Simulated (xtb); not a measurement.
**Geometry relaxation, with input and output: C2H6AlN (part 1 of 3)**

C2H6AlN, computed with GFN2-xTB, ALPB solvent thf (xtb 6.7.1).

The geometry comes from this level: GFN2-xTB.

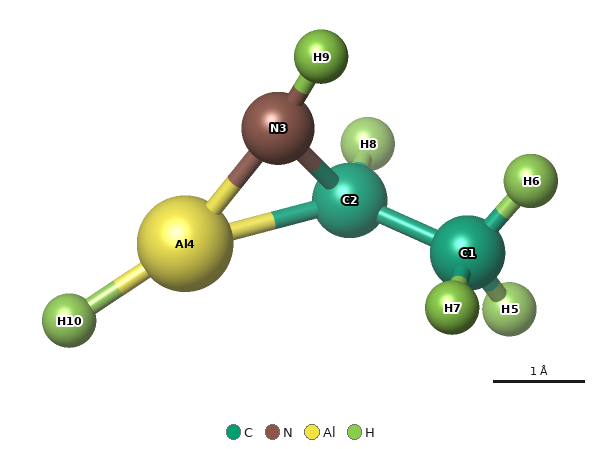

Fig. 1: The structure as given in the input (ball-and-stick view, seen at a tilt; atoms are numbered from 1 in the order of the input). Sticks mark near contacts.

### Input (start.xyz)
```
10

C     -1.18738000     0.57615000    -0.21114000
C     -0.07058000    -0.44720000    -0.28231000
N      0.80004000    -0.50655000     1.01925000
Al     1.85243000    -0.14676000    -0.32443000
H     -1.69835000     0.64591000    -1.16927000
H     -1.92127000     0.28824000     0.54317000
H     -0.79496000     1.55697000     0.05045000
H     -0.49166000    -1.43048000    -0.52105000
H      0.31087000    -0.73886000     1.87429000
H      3.20086000     0.20258000    -0.97897000
```

Run on 1 thread of Intel Xeon (Granite Rapids), 16 GiB of memory available, shared host.

Command:
```bash
xtb start.xyz --alpb thf --gfn 2 --opt vtight | tee start.out
```

### Log
```
* xtb version 6.7.1
   ID    Z sym.   atoms
    1    6 C      1, 2
    2    7 N      3
    3   13 Al     4
    4    1 H      5-10

           -------------------------------------------------
          |                Calculation Setup                |
           -------------------------------------------------

          program call               : xtb start.xyz --alpb thf --gfn 2 --opt vtight
          coordinate file            : start.xyz
          omp threads                :                     1

           -------------------------------------------------
          |                 G F N 2 - x T B                 |
           -------------------------------------------------

      * Hamiltonian:
        H0-scaling (s, p, d)           1.850000    2.230000    2.230000
        zeta-weighting                 0.500000
      * Dispersion:
        s8                             2.700000
        a1                             0.520000
        a2                             5.000000
        s9                             5.000000
      * Repulsion:
        kExp                           1.500000    1.000000
        rExp                           1.000000
      * Coulomb:
        alpha                          2.000000
        third order                    shell-resolved
        anisotropic                    true
        a3                             3.000000
        a5                             4.000000
        cn-shift                       1.200000
        cn-exp                         4.000000
        max-rad                        5.000000

      * Solvation model:               ALPB
        Solvent                        thf
        Parameter file                 internal GFN2-xTB/ALPB
        Dielectric constant                7.6000E+00
        Reference state                gsolv [1 M gas/solution]
        Free energy shift                  5.3248E-03 Eh       3.3414E+00 kcal/mol
        Temperature                        2.9815E+02 K
        Density                            8.8300E-01 kg/L
        Solvent mass                       7.2106E+01 g/mol
        Interaction kernel             P16
        Born radius scaling (c1)           1.7311E+00
        Born radii integrator          GBOBC
        Born offset                        0.0000E+00 a0       0.0000E+00 AA
        H-bond correction              true
        Ion screening                  false
        Surface tension                    1.0000E-05 Eh       1.5569E+01 dyn/cm
        Grid points                               230 per atom

          ...................................................
          :                      SETUP                      :
          :.................................................:
          :  # basis functions                  28          :
          :  # atomic orbitals                  27          :
          :  # shells                           15          :
          :  # electrons                        22          :
          :  max. iterations                   250          :
          :  Hamiltonian                  GFN2-xTB          :
          :  restarted?                      false          :
          :  GBSA solvation                   true          :
          :  PC potential                    false          :
          :  electronic temp.          300.0000000     K    :
          :  accuracy                    1.0000000          :
          :  -> integral cutoff          0.2500000E+02      :
          :  -> integral neglect         0.1000000E-07      :
          :  -> SCF convergence          0.1000000E-05 Eh   :
          :  -> wf. convergence          0.1000000E-03 e    :
          :  Broyden damping             0.4000000          :
          :  net charge                          0          :
          :  unpaired electrons                  0          :
          ...................................................

 iter      E             dE          RMSdq      gap      omega  full diag
   1    -11.3367705 -0.113368E+02  0.190E+01    2.83       0.0  T
   2    -11.3949144 -0.581439E-01  0.923E+00    2.42       1.0  T
   3    -11.3554777  0.394367E-01  0.534E+00    1.68       1.0  T
   4    -11.3951104 -0.396327E-01  0.181E+00    2.34       1.0  T
   5    -11.4093303 -0.142199E-01  0.114E+00    2.19       1.0  T
   6    -11.4116350 -0.230463E-02  0.459E-01    2.22       1.0  T
   7    -11.4118128 -0.177853E-03  0.146E-01    2.19       1.0  T
   8    -11.4118052  0.765582E-05  0.904E-02    2.22       1.0  T
   9    -11.4118291 -0.239643E-04  0.290E-02    2.21       1.1  T
  10    -11.4118325 -0.335129E-05  0.115E-02    2.21       2.8  T
  11    -11.4118325 -0.279327E-07  0.413E-03    2.21       7.7  T
  12    -11.4118326 -0.633062E-07  0.179E-03    2.21      17.7  T
  13    -11.4118326 -0.128553E-07  0.211E-04    2.21     149.8  T
  14    -11.4118326  0.171951E-10  0.141E-04    2.21     223.6  T

   *** convergence criteria satisfied after 14 iterations ***

         #    Occupation            Energy/Eh            Energy/eV
      -------------------------------------------------------------
         1        2.0000           -0.5980249             -16.2731
       ...           ...                  ...                  ...
         5        2.0000           -0.4830967             -13.1457
         6        2.0000           -0.4698912             -12.7864
         7        2.0000           -0.4563738             -12.4186
         8        2.0000           -0.4410999             -12.0029
         9        2.0000           -0.4074836             -11.0882
        10        2.0000           -0.3503290              -9.5329
        11        2.0000           -0.3433578              -9.3432 (HOMO)
        12                         -0.2621562              -7.1336 (LUMO)
        13                         -0.2026481              -5.5143
        14                         -0.1983318              -5.3969
        15                         -0.1069782              -2.9110
        16                         -0.0990052              -2.6941
       ...                                ...                  ...
        27                          1.5091267              41.0654
      -------------------------------------------------------------
                  HL-Gap            0.0812016 Eh            2.2096 eV
             Fermi-level           -0.3027570 Eh           -8.2384 eV

 SCC (total)                   0 d,  0 h,  0 min,  0.004 sec
 SCC setup                      ...        0 min,  0.000 sec (  5.355%)
 Dispersion                     ...        0 min,  0.000 sec (  1.000%)
 classical contributions        ...        0 min,  0.000 sec (  0.369%)
 integral evaluation            ...        0 min,  0.001 sec ( 14.398%)
 iterations                     ...        0 min,  0.002 sec ( 50.380%)
 molecular gradient             ...        0 min,  0.001 sec ( 26.895%)
 printout                       ...        0 min,  0.000 sec (  1.431%)

         :::::::::::::::::::::::::::::::::::::::::::::::::::::
         ::                     SUMMARY                     ::
         :::::::::::::::::::::::::::::::::::::::::::::::::::::
         :: total energy             -11.267635403670 Eh    ::
         :: total w/o Gsasa/hb       -11.259446110199 Eh    ::
         :: gradient norm              0.002415030405 Eh/a0 ::
         :: HOMO-LUMO gap              2.209607879478 eV    ::
         ::.................................................::
         :: SCC energy               -11.411829831551 Eh    ::
         :: -> isotropic ES            0.040969896628 Eh    ::
         :: -> anisotropic ES          0.007938949266 Eh    ::
         :: -> anisotropic XC          0.003249883335 Eh    ::
         :: -> dispersion             -0.004494331647 Eh    ::
         :: -> Gsolv                  -0.008617416686 Eh    ::
         ::    -> Gelec               -0.000428123215 Eh    ::
         ::    -> Gsasa               -0.012146192270 Eh    ::
         ::    -> Ghb                 -0.001367916645 Eh    ::
         ::    -> Gshift               0.005324815444 Eh    ::
         :: repulsion energy           0.144194427881 Eh    ::
         :: add. restraining           0.000000000000 Eh    ::
         :: total charge              -0.000000000000 e     ::
         :::::::::::::::::::::::::::::::::::::::::::::::::::::

      -----------------------------------------------------------
     |                   =====================                   |
     |                        A N C O P T                        |
     |                   =====================                   |
     |               Approximate Normal Coordinate               |
     |                Rational Function Optimizer                |
      -----------------------------------------------------------
      -----------------------------------------------------------
     |                   =====================                   |
     |                        A N C O P T                        |
     |                   =====================                   |
     |               Approximate Normal Coordinate               |
     |                Rational Function Optimizer                |
      -----------------------------------------------------------

          ...................................................
          :                      SETUP                      :
          :.................................................:
          :   optimization level         verytight          :
          :   max. optcycles                   200          :
          :   ANC micro-cycles                  20          :
          :   degrees of freedom                24          :
          :.................................................:
          :   RF solver                   davidson          :
          :   write xtbopt.log                true          :
          :   linear?                        false          :
          :   energy convergence         0.1000000E-06 Eh   :
          :   grad. convergence          0.2000000E-03 Eh/α :
          :   maxmium RF displ.          1.0000000          :
          :   Hlow (freq-cutoff)         0.1000000E-01      :
          :   Hmax (freq-cutoff)         5.0000000          :
          :   S6 in model hess.         20.0000000          :
          ...................................................

generating ANC from exact Hessian ...
Using Lindh-Hessian (1995)
 Shifting diagonal of input Hessian by    9.6801211145727782E-003
 Lowest  eigenvalues of input Hessian
    0.000000    0.000000    0.000000    0.000000    0.000000    0.000000
    0.010000    0.017114    0.018332    0.029680    0.035850    0.039728
    0.059132    0.071151    0.077726    0.090866    0.134412    0.136479
 Highest eigenvalues
    0.833089    1.041916    1.111485    1.165822    1.237414    1.699970

........................................................................
.............................. CYCLE    1 ..............................
........................................................................

 iter      E             dE          RMSdq      gap      omega  full diag
   1    -11.4118326 -0.114118E+02  0.382E-05    2.21       0.0  T
   2    -11.4118326  0.698108E-12  0.366E-05    2.21     864.2  T
   3    -11.4118326 -0.783018E-11  0.116E-05    2.21    2730.2  T
     SCC iter.                  ...        0 min,  0.001 sec
     gradient                   ...        0 min,  0.001 sec
 * total energy  :   -11.2676354 Eh     change       -0.7781153E-10 Eh
   gradient norm :     0.0024139 Eh/α   predicted     0.0000000E+00 (-100.00%)
   displ. norm   :     0.0195072 α      lambda       -0.1680879E-04
   maximum displ.:     0.0124839 α      in ANC's #3, #4, #6, ...

........................................................................
.............................. CYCLE    2 ..............................
........................................................................

 iter      E             dE          RMSdq      gap      omega  full diag
   1    -11.4114700 -0.114115E+02  0.397E-02    2.21       0.0  T
   2    -11.4114703 -0.304711E-06  0.268E-02    2.21       1.2  T
   3    -11.4114690  0.136743E-05  0.230E-02    2.21       1.4  T
   4    -11.4114705 -0.154351E-05  0.495E-03    2.21       6.4  T
   5    -11.4114705  0.242504E-08  0.364E-03    2.21       8.7  T
   6    -11.4114705 -0.208251E-07  0.133E-03    2.21      23.7  T
   7    -11.4114705 -0.526095E-09  0.145E-04    2.21     217.9  T
   8    -11.4114705 -0.986056E-11  0.485E-05    2.21     652.2  T
     SCC iter.                  ...        0 min,  0.001 sec
     gradient                   ...        0 min,  0.001 sec
 * total energy  :   -11.2676471 Eh     change       -0.1173318E-04 Eh
   gradient norm :     0.0010850 Eh/α   predicted    -0.8408698E-05 ( -28.33%)
   displ. norm   :     0.0272371 α      lambda       -0.6495073E-05
   maximum displ.:     0.0190372 α      in ANC's #3, #4, #1, ...

........................................................................
.............................. CYCLE    3 ..............................
........................................................................

 iter      E             dE          RMSdq      gap      omega  full diag
   1    -11.4111094 -0.114111E+02  0.497E-02    2.22       0.0  T
   2    -11.4111099 -0.518426E-06  0.328E-02    2.22       1.0  T
   3    -11.4111094  0.528774E-06  0.182E-02    2.21       1.7  T
   4    -11.4111095 -0.934009E-07  0.882E-03    2.22       3.6  T
   5    -11.4111100 -0.502457E-06  0.385E-03    2.22       8.2  T
   6    -11.4111100 -0.225553E-07  0.166E-03    2.22      19.0  T
   7    -11.4111100 -0.633305E-09  0.203E-04    2.22     155.7  T
   8    -11.4111100 -0.389022E-10  0.543E-05    2.22     582.5  T
     SCC iter.                  ...        0 min,  0.001 sec
     gradient                   ...        0 min,  0.001 sec
 * total energy  :   -11.2676504 Eh     change       -0.3279083E-05 Eh
   gradient norm :     0.0006639 Eh/α   predicted    -0.3247360E-05 (  -0.97%)
   displ. norm   :     0.0078089 α      lambda       -0.1211720E-05
   maximum displ.:     0.0042863 α      in ANC's #2, #1, #4, ...
```

Run time: the xtb run behind this (10 atoms in its input) took 0.099 s (wall time) on one thread of Intel Xeon 6975P-C (Granite Rapids). The machine was shared with other jobs.
